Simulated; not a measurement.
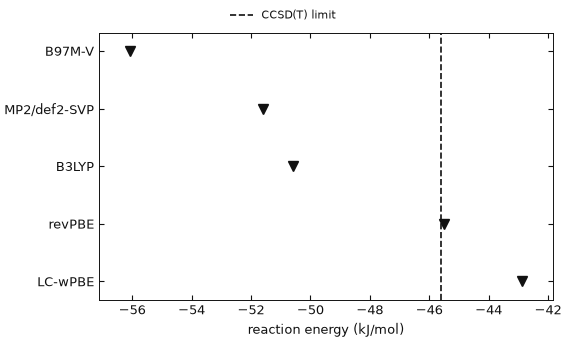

Electronic reaction energy of CH₇InSi ([SiH3][CH2][InH2]) + C₂H₆O (CCO) → C₂H₇InO (CC[O][InH2]) + CH₆Si (C[SiH3]) (SMILES in brackets) at several levels (functionals in def2-TZVPP unless a basis is named), isolated molecules at PBE0-D4 triple-zeta geometries, minima by their frequencies, no zero-point or thermal terms. The line is frozen-core CCSD(T) at the basis limit (MP2 extrapolated from triple and quadruple zeta, plus CCSD(T) less MP2 in a smaller set). No dispersion term is added to B3LYP, revPBE and LC-wPBE. The distance of MP2/def2-SVP to the limit includes basis error. Core potentials past Kr.

> Which level comes closest to the line (CCSD(T) limit), and which misses most?

Closest revPBE (−45.5 kJ/mol), against −45.6 kJ/mol; farthest B97M-V (−56.1 kJ/mol).

> Give the values.

```csv
level,kJ/mol,less CCSD(T) limit
B97M-V,−56.1,−10.4
MP2/def2-SVP,−51.6,−6.0
B3LYP,−50.6,−5.0
revPBE,−45.5,0.1
LC-wPBE,−42.9,2.7
CCSD(T) limit,−45.6,0.0
```

Note: outer-core shells are correlated without core-valence functions, which makes the correlated values less sure; spin-orbit coupling is left out, and with In it can shift these values; one conformer of each flexible molecule.
